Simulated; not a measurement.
# Zn/BN/Cu under bias, part 3 of 5

Aim: the current through Zn/BN/Cu at finite bias, with the potential solved under that bias. The lower electrode is Zn hcp(0001), the upper one Cu fcc(111); the barrier is BN zinc blende(111) (whole bilayers). In the first transport cell, after relaxation, the nearest pair of electrode and barrier is Zn–N at 2.60 Å, at a slant, too long for a bond, at the lower face and Cu–B at 2.48 Å, at a slant, at the upper one. A gap without bonds adds to the barrier. All share a net of side 2.66 Å, which strains the lower electrode by +0.0 %, the upper one by +3.6 % and the barrier by +3.6 %, against typed lattice constants near PBE's. The first steps treat the bulk electrodes alone.

PBE DFT, plane waves, PAW files (the session's first sound run).

So far. Step 4 (Relaxing the interfaces): The largest force component on a free atom ends at 0.035 eV/Å. At one or more of this run's solves the program warned of density in the dipole ramp over its bound, where dipole, forces and levels can be off.

### Step 5. Current against voltage

This step: PBE DFT, plane waves, PAW files; current against voltage, self-consistent between two reservoirs.

System of this step: Zn/BN/Cu. The cell holds 28 atoms: 11 Zn, 3 N, 3 B and 11 Cu. Its edges and angles: a = 2.660 Å, b = 2.660 Å, c = 68.446 Å, α = 90.0°, β = 90.0°, γ = 120.0°. Regions: left electrode, 11 atoms (11 Zn); barrier, 6 atoms (3 N and 3 B); right electrode, 11 atoms (11 Cu). Vacuum lies along c.

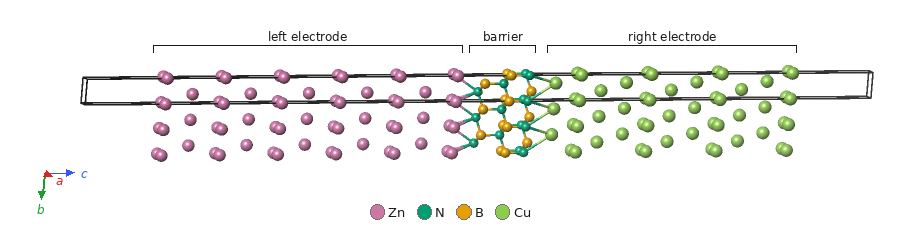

The cell of this step (zinc pink, nitrogen teal, boron orange, copper green). Bonds to atoms that aren't drawn are left out. 1×3×1 cells are drawn. Some periodic images of atoms are drawn too.

Under bias the potential drop changes the barrier, so density and potential are solved anew at each voltage between two reservoirs. The leads must hold the reservoirs as well as the screening charge.

Contents of input.yaml:

```yaml
crystal:
  lattice:
    - [2.66, 0.0, 0.0]
    - [-1.33, 2.3036275741, 0.0]
    - [0.0, 0.0, 68.4464667342]
  atoms:
    - { symbol: Zn, position: [0.0, 0.0, 0.1022697056] }
    - { symbol: Zn, position: [0.33333333, 0.66666667, 0.1393248046] }
    - { symbol: Zn, position: [0.0, 0.0, 0.1763799037] }
    - { symbol: Zn, position: [0.33333333, 0.66666667, 0.2134350028] }
    - { symbol: Zn, position: [0.0, 0.0, 0.2504901018] }
    - { symbol: Zn, position: [0.33333333, 0.66666667, 0.2875452009] }
    - { symbol: Zn, position: [0.0, 0.0, 0.3246003] }
    - { symbol: Zn, position: [0.33333333, 0.66666667, 0.361655399] }
    - { symbol: Zn, position: [0.0, 0.0, 0.3987104981] }
    - { symbol: Zn, position: [0.33333333, 0.66666667, 0.4357655971] }
    - { symbol: Zn, position: [0.0, 0.0, 0.4719290915] }
    - { symbol: "N", position: [0.33333333, 0.66666667, 0.5026181224] }
    - { symbol: B, position: [0.66666667, 0.33333333, 0.5090602685] }
    - { symbol: "N", position: [0.66666667, 0.33333333, 0.5327733891] }
    - { symbol: B, position: [0.0, 0.0, 0.5399096341] }
    - { symbol: "N", position: [0.0, 0.0, 0.5633211721] }
    - { symbol: B, position: [0.33333333, 0.66666667, 0.5706407523] }
    - { symbol: Cu, position: [0.66666667, 0.33333333, 0.5990733072] }
    - { symbol: Cu, position: [0.0, 0.0, 0.6293100718] }
    - { symbol: Cu, position: [0.33333333, 0.66666667, 0.659134541] }
    - { symbol: Cu, position: [0.66666667, 0.33333333, 0.6889590102] }
    - { symbol: Cu, position: [0.0, 0.0, 0.7187834794] }
    - { symbol: Cu, position: [0.33333333, 0.66666667, 0.7486079485] }
    - { symbol: Cu, position: [0.66666667, 0.33333333, 0.7784324177] }
    - { symbol: Cu, position: [0.0, 0.0, 0.8082568869] }
    - { symbol: Cu, position: [0.33333333, 0.66666667, 0.8380813561] }
    - { symbol: Cu, position: [0.66666667, 0.33333333, 0.8679058253] }
    - { symbol: Cu, position: [0.0, 0.0, 0.8977302944] }
kpoints:
  mp_grid: { grid: [12, 12, 1] }
scf:
  occupations: { method: fermi_dirac, width: 0.1 }
  max_iter: 150
hamiltonian:
  xc: pbe
output:
  current_voltage:
    bias: [0.5, 2.0, -0.5, -2.0]
    kmesh: [24, 24]
    leads: [[4, 6], [22, 23]]
    electrode_ends: [10, 17]
  write_potential: true
  write_density: true
  volumetric_format: npy
  elf: true
```

On the command line:

```sh
dft run input.yaml --threads 4 --pin off --max-ram 16384MiB --backend cpu --events-out ev --progress --plain --runs-dir out
```

Numbers of over 12 decimals in the logs are rounded to 6 here.

Log:

```text
[...]
Crystal: 28 atoms, lattice volume = 419.416 Å³
Basis set: ecut = 420 eV, 8383 PW (Γ)
Bands: 219, of which v1, the nominal top of the filled ones, is band 183 counted from 1 (182 counted from 0)
Symmetry: 6 space group operations
[...]
k-points: 19 of 144 (time reversal used)
[...]
SCF iter   1: F=—  HF=-111009.485882 eV  |F-HF|=—  |Δ(HF+E_count)|=         —  Δρ=7.34e-3  dr2=3.04e1  ethr=1.77e-3  ⟨swp⟩=7.3  Hψ=17438  notcnv=0  defer=123
[...]
SCF iter  12: F=-111009.254658 eV  HF=-111009.254658 eV  |F-HF|=7.93e-8  |Δ(HF+E_count)|=   1.66e-8  Δρ=2.25e-6  dr2=9.11e-8  ethr=2.74e-11  ⟨swp⟩=16.8  Hψ=24081  notcnv=0
SCF 1 converged in 12 iterations: F = -111009.254658 eV  dr2 = 9.11e-8
[...]
bias +0 V, iteration  1: dr2 2.22e-1 eV, mean Fermi level 9.7940 eV
bias +0 V, iteration  2: dr2 9.09e-3 eV, mean Fermi level 9.7866 eV
bias +0 V, iteration  3: dr2 4.37e-3 eV, mean Fermi level 9.7902 eV
bias +0 V, iteration  4: dr2 2.66e-4 eV, mean Fermi level 9.7894 eV
bias +0 V, iteration  5: dr2 4.64e-5 eV, mean Fermi level 9.7901 eV
bias +0 V, iteration  6: dr2 7.33e-6 eV, mean Fermi level 9.7901 eV
bias +0 V, iteration  7: dr2 1.44e-6 eV, mean Fermi level 9.7903 eV
bias +0 V, iteration  8: dr2 2.55e-7 eV, mean Fermi level 9.7903 eV
bias +0 V, iteration  9: dr2 1.05e-7 eV, mean Fermi level 9.7904 eV
bias +0 V, iteration 10: dr2 1.42e-8 eV, mean Fermi level 9.7904 eV
bias +0.5 V, iteration  1: dr2 8.31e1 eV, mean Fermi level 9.8282 eV
bias +0.5 V, iteration  2: dr2 2.33e1 eV, mean Fermi level 9.8087 eV
bias +0.5 V, iteration  3: dr2 1.58e0 eV, mean Fermi level 9.7858 eV
bias +0.5 V, iteration  4: dr2 6.45e-2 eV, mean Fermi level 9.7724 eV
bias +0.5 V, iteration  5: dr2 1.99e-2 eV, mean Fermi level 9.7742 eV
bias +0.5 V, iteration  6: dr2 3.05e-3 eV, mean Fermi level 9.7738 eV
bias +0.5 V, iteration  7: dr2 8.24e-5 eV, mean Fermi level 9.7744 eV
bias +0.5 V, iteration  8: dr2 4.18e-5 eV, mean Fermi level 9.7742 eV
bias +0.5 V, iteration  9: dr2 2.44e-5 eV, mean Fermi level 9.7741 eV
bias +0.5 V, iteration 10: dr2 2.82e-6 eV, mean Fermi level 9.7742 eV
bias +0.5 V, iteration 11: dr2 4.98e-7 eV, mean Fermi level 9.7742 eV
bias +0.5 V, iteration 12: dr2 5.27e-8 eV, mean Fermi level 9.7742 eV
bias +2 V, iteration  1: dr2 4.17e2 eV, mean Fermi level 9.8271 eV
bias +2 V, iteration  2: dr2 1.42e1 eV, mean Fermi level 9.7550 eV
bias +2 V, iteration  3: dr2 5.80e0 eV, mean Fermi level 9.7749 eV
bias +2 V, iteration  4: dr2 5.45e-1 eV, mean Fermi level 9.7373 eV
bias +2 V, iteration  5: dr2 6.08e-1 eV, mean Fermi level 9.7244 eV
bias +2 V, iteration  6: dr2 1.80e-1 eV, mean Fermi level 9.7287 eV
bias +2 V, iteration  7: dr2 2.26e-2 eV, mean Fermi level 9.7362 eV
bias +2 V, iteration  8: dr2 3.15e-3 eV, mean Fermi level 9.7330 eV
bias +2 V, iteration  9: dr2 9.31e-4 eV, mean Fermi level 9.7318 eV
bias +2 V, iteration 10: dr2 2.11e-4 eV, mean Fermi level 9.7318 eV
bias +2 V, iteration 11: dr2 6.07e-5 eV, mean Fermi level 9.7320 eV
bias +2 V, iteration 12: dr2 4.39e-5 eV, mean Fermi level 9.7319 eV
bias +2 V, iteration 13: dr2 1.10e-5 eV, mean Fermi level 9.7318 eV
bias +2 V, iteration 14: dr2 2.02e-6 eV, mean Fermi level 9.7319 eV
bias +2 V, iteration 15: dr2 6.46e-7 eV, mean Fermi level 9.7319 eV
bias +2 V, iteration 16: dr2 1.26e-7 eV, mean Fermi level 9.7319 eV
bias +2 V, iteration 17: dr2 2.43e-8 eV, mean Fermi level 9.7319 eV
bias -0.5 V, iteration  1: dr2 1.05e-2 eV, mean Fermi level 9.8062 eV
[...]
bias -2 V, iteration  5: dr2 2.13e-1 eV, mean Fermi level 9.8649 eV
bias -2 V, iteration  6: dr2 1.01e-2 eV, mean Fermi level 9.8646 eV
bias -2 V, iteration  7: dr2 7.04e-3 eV, mean Fermi level 9.8687 eV
bias -2 V, iteration  8: dr2 5.28e-3 eV, mean Fermi level 9.8659 eV
bias -2 V, iteration  9: dr2 1.03e-3 eV, mean Fermi level 9.8661 eV
bias -2 V, iteration 10: dr2 1.28e-4 eV, mean Fermi level 9.8664 eV
bias -2 V, iteration 11: dr2 2.16e-5 eV, mean Fermi level 9.8663 eV
bias -2 V, iteration 12: dr2 8.69e-6 eV, mean Fermi level 9.8663 eV
bias -2 V, iteration 13: dr2 1.66e-6 eV, mean Fermi level 9.8663 eV
bias -2 V, iteration 14: dr2 2.54e-7 eV, mean Fermi level 9.8663 eV
bias -2 V, iteration 15: dr2 1.13e-7 eV, mean Fermi level 9.8663 eV
bias -2 V, iteration 16: dr2 4.00e-8 eV, mean Fermi level 9.8663 eV
transmission: 256 of 2501 steps passed
transmission: 502 of 2501 steps passed
[...]
transmission: 2501 of 2501 steps passed
WARN: The output density's exchange-correlation potential varies sharply where the density is thin. Do not read a vacuum level from v_tot or v_xc, or from such a field of the output density. On a cell that repeats whose density bears no net charge and no dipole along the vacuum's axis use v_es (v_loc + v_h of the components); under efield.dipole_correction with no amplitude use v_es + v_field, which holds any externa [...]
SCF converged after 12 iterations
Free energy (F): -111009.254658 eV
[...]
Internal energy: -111009.014944 eV  (E = F + TS)
E sigma→0 (E₀):  -111009.134801 eV
Entropy (-TS):   -0.239714 eV (-8.561 meV/atom)
Fermi energy:    9.794554 eV
[...]
--- Band table (eV; the first three rows and the last of 19) ---
  k-point 0: bands = [... 179 lower, 8.1498, 8.1498, 8.2547, 8.2547, 8.3126, 8.3126, 8.4044, 8.4044, ... 32 higher]
  k-point 1: bands = [... 179 lower, 8.0243, 8.1147, 8.1564, 8.2417, 8.2615, 8.3097, 8.3187, 8.6028, ... 32 higher]
  k-point 2: bands = [... 179 lower, 8.0671, 8.1729, 8.2778, 8.2865, 8.3350, 8.4586, 8.7712, 9.2275, ... 32 higher]
  k-point 18: bands = [... 179 lower, 10.8053, 11.0669, 11.2165, 11.4355, 11.7024, 12.0060, 12.2412, 12.2430, ... 32 higher]
--- Current–voltage curve ---
  leads      : [4, 6] from 7.00 to 29.83 and [22, 23] from 43.07 to 61.45 Å, reservoirs outside 21.53 and 49.75
  electrodes : end at 32.30 and 41.00 Å
  density    : 252 bands, filled at a thermal energy of 1.000e-1 eV; current at 300 K
  bias (V)   current (A)   every other point   every other energy   edges, levels   drop (V)   electrons moved   misfit (meV)   iterations
        +0      0.0000e0            0.0000e0             0.0000e0        0.0000e0     +0.000            0.00e0           72.1   10
      +0.5     2.3962e-6           2.4778e-6            2.3963e-6      5.5719e-12     +0.453           7.89e-4           78.2   12
        +2     8.9988e-6           8.9264e-6            8.9992e-6      1.5007e-10     +1.844           7.17e-3           85.8   17
      -0.5    -2.3403e-6          -2.3475e-6           -2.3403e-6      2.0454e-11     -0.459          -5.95e-4           76.0   8
        -2    -8.4849e-6          -8.4810e-6           -8.4854e-6      7.6273e-10     -1.833          -1.38e-3           88.2   16
  At 0 V the conductance is 4.7645e-6 S, 7.7754e13 S/m².
  At 2 V, more electrons lie in bound states, which couple to no lead and are filled by their side, than have moved since 0 V: before a thin film that holds them the field can be low. See output.current_voltage.electrode_ends.
```

Wall time 31 min (4 threads of Arm Neoverse V1, shared host); peak memory 4 GiB; 2 h of CPU time.

This run has no spin polarisation although its electron count is odd.

This step gave:

| Property | Result |
| --- | --- |
| free energy | -111009.2547 eV |
| Fermi energy | 9.795 eV |
| conductance at zero bias | 7.78e13 S/m² |

Checks by voltage:

```
bias (V)  current density (ampere/m²)  current on every other mesh point (ampere)  drop across the junction (V)  electrons moved  electrons in bound states  misfit, lower lead (eV)  misfit, upper lead (eV)  iterations
      -2                     -1.38e14                                    -8.48e-6                        -1.833        -0.001384                    3.29e-4                  0.08825                  0.04679          16
    -0.5                     -3.82e13                                    -2.35e-6                       -0.4586         -5.95e-4                    2.00e-5                    0.076                  0.06734           8
       0                            0                                           0                             0                0                          0                  0.06768                  0.07209          10
     0.5                      3.91e13                                     2.48e-6                        0.4529          7.89e-4                    2.03e-5                  0.05938                  0.07817          12
       2                      1.47e14                                     8.93e-6                         1.844         0.007172                    0.02378                  0.03298                  0.08582          17
```

Cell area 6.128 Å^2. Current through one cell against bias:

```
bias (V)  current through one cell (μA)
   -2.00                          -8.48
   -0.50                          -2.34
    0.00                              0
    0.50                           2.40
    2.00                           9.00
```

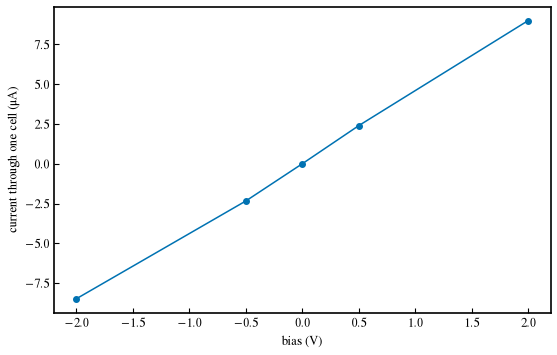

Current through one cell against bias.

Bias 0 V. Table of transmission and channels, zone mean by energy, zero at the mean Fermi level:

```
energy (eV)  transmission  channels, left  channels, right
     -0.259        0.0789           0.648            0.818
     -0.233        0.0774           0.648            0.818
     -0.207        0.0756           0.637            0.818
     -0.181        0.0736           0.616            0.818
     -0.155        0.0700           0.595            0.818
     -0.129        0.0655           0.595            0.807
     -0.103        0.0647           0.616            0.807
     -0.078        0.0639           0.616            0.828
     -0.052        0.0630           0.616            0.828
     -0.026        0.0622           0.616            0.828
      0.000        0.0613           0.585            0.828
      0.026        0.0607           0.585            0.828
      0.052        0.0601           0.575            0.849
      0.078        0.0597           0.580            0.891
      0.103        0.0593           0.580            0.891
      0.129        0.0589           0.613            0.891
      0.155        0.0581           0.613            0.891
      0.181        0.0490           0.644            0.880
      0.207        0.0484           0.644            0.880
      0.233        0.0480           0.658            0.880
      0.259        0.0479           0.658            0.880
```

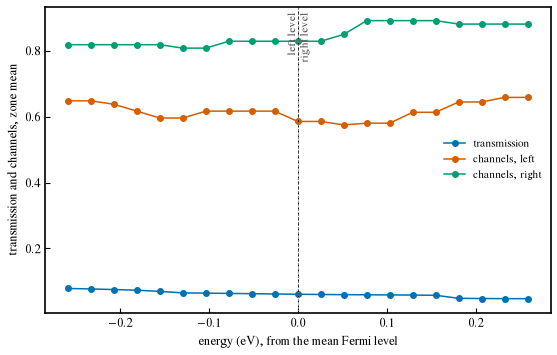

Transmission and channels, zone mean against energy.

Bias 2 V. The transmission and channels, zone mean by energy, zero at the mean Fermi level:

```
energy (eV)  transmission  channels, left  channels, right
     -1.189         0.167           0.799            0.818
     -1.008         0.146           0.845            0.807
     -0.801         0.137           0.856            0.891
     -0.595         0.103           0.783            0.870
     -0.388        0.0887           0.804            0.870
     -0.207        0.0600           0.752            0.859
      0.000        0.0423           0.720            0.901
      0.207        0.0334           0.731            0.901
      0.388        0.0164           0.762            0.870
      0.595        0.0112           0.668            0.865
      0.801       0.00670           0.595            0.896
      1.008       0.00461           0.575            0.833
      1.189       0.00348           0.658            0.812
```

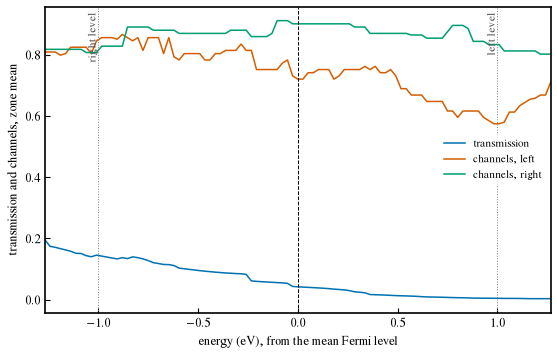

Transmission and channels, zone mean, plotted against energy.

Bias -2 V. The transmission and channels, zone mean by energy, zero at the mean Fermi level:

```
energy (eV)  transmission  channels, left  channels, right
     -1.189        0.0932           0.648             1.73
     -1.137         0.124           0.637             1.65
     -1.112         0.106           0.616             1.67
     -1.086         0.118           0.595             1.70
     -1.008         0.112           0.616             1.69
     -0.905        0.0923           0.585             1.70
     -0.879         0.102           0.575             1.74
     -0.801        0.0863           0.613             1.99
     -0.724        0.0803           0.644             2.18
     -0.698        0.0787           0.658             2.16
     -0.595        0.0731           0.710             1.25
     -0.491        0.0659           0.814            0.554
     -0.388        0.0604           0.752            0.595
     -0.310        0.0572           0.793            0.606
     -0.207        0.0532           0.793            0.627
     -0.103        0.0505           0.898            0.653
      0.000        0.0516           0.929            0.715
      0.103        0.0481           0.932            0.715
      0.207        0.0463           0.995            0.736
      0.310        0.0436           0.995            0.757
      0.388        0.0419            1.07            0.809
      0.491        0.0407            1.15            0.819
      0.595        0.0390            1.15            0.818
      0.698        0.0386            1.13            0.818
      0.801        0.0306            1.14            0.807
      0.905        0.0304            1.15            0.828
      1.008        0.0310            1.11            0.891
      1.112        0.0243            1.21            0.880
      1.189        0.0241            1.22            0.880
```

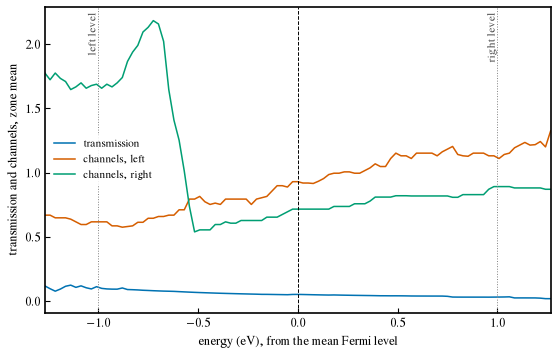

Transmission and channels, zone mean against energy.

Hartree potential energy less that at 0 V, planar mean against z:

```
z (Å)  0.5 V (eV)  2 V (eV)  -0.5 V (eV)  -2 V (eV)
    0     -0.0272   -0.0705      0.00718       0.06
    5       0.205     0.854       -0.217     -0.858
   10       0.231     0.942       -0.229     -0.903
   15       0.227     0.923       -0.228     -0.909
   20       0.219     0.891       -0.213     -0.854
   25       0.210     0.860       -0.212     -0.865
   30       0.209     0.867       -0.210     -0.890
   35       0.131     0.387       -0.136     -0.607
   40      -0.234    -0.971        0.254       1.06
   45      -0.244    -0.994        0.250      0.986
   50      -0.239    -0.971        0.247      0.984
   55      -0.261     -1.04        0.263       1.06
   60      -0.268     -1.06        0.269       1.09
   65      -0.188    -0.720        0.174      0.723
```

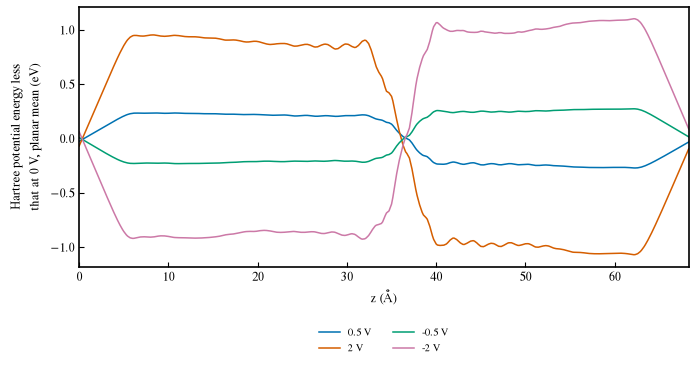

Hartree potential energy less that at 0 V, planar mean against z.

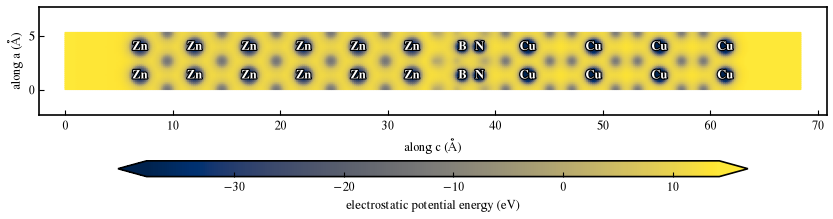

Electrostatic potential energy in the ca plane at fractional y = 1.000, with atoms of Zn and B and N and Cu within 0.2 Å of it. With pseudopotentials it is smooth inside the atoms' cores, unlike the true potential. The map starts off the cell's origin, so that atoms lie inside it.

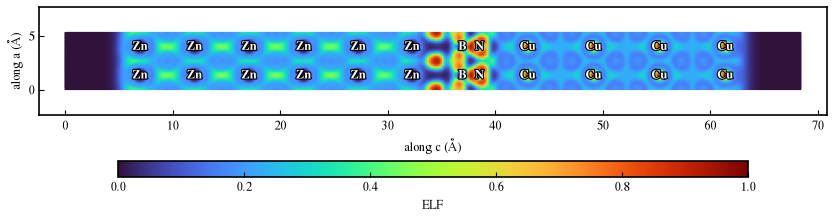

ELF in the ca plane at fractional y = 1.000, with atoms of Zn and B and N and Cu within 0.2 Å of it. It is the smooth field of the valence electrons, not physical close to the nuclei. The map starts off the cell's origin, so that atoms lie inside it.

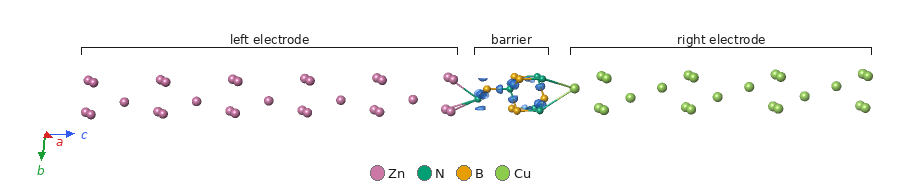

Surface of ELF = 0.85. Bonds to atoms that aren't drawn are left out.

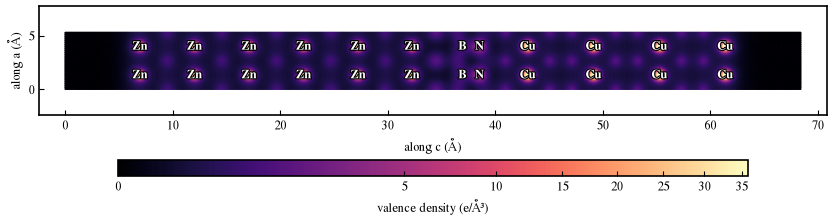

Valence density in the ca plane at fractional y = 1.000, with atoms of Zn and B and N and Cu within 0.2 Å of it. It is the smooth field of the valence electrons, not physical close to the nuclei. The map starts off the cell's origin, so that atoms lie inside it. The colour scale is stretched toward low values.

All 5 points reached self-consistency. On every other mesh point the currents change by up to 3 %. The leads' potential repeats within 88 meV, on the large side, so longer leads could move the currents.

[end of part 3 of 5]

[Logs are printed without paths, hosts, clocks, repeated set-up lines and the standing remarks that a program may print on its own settings, such as how far it seeks lower states.]

[Hosts, paths, dates, database ids (printed as entryN), source tags and the programs' standing remarks are cut or masked in the printed files.]
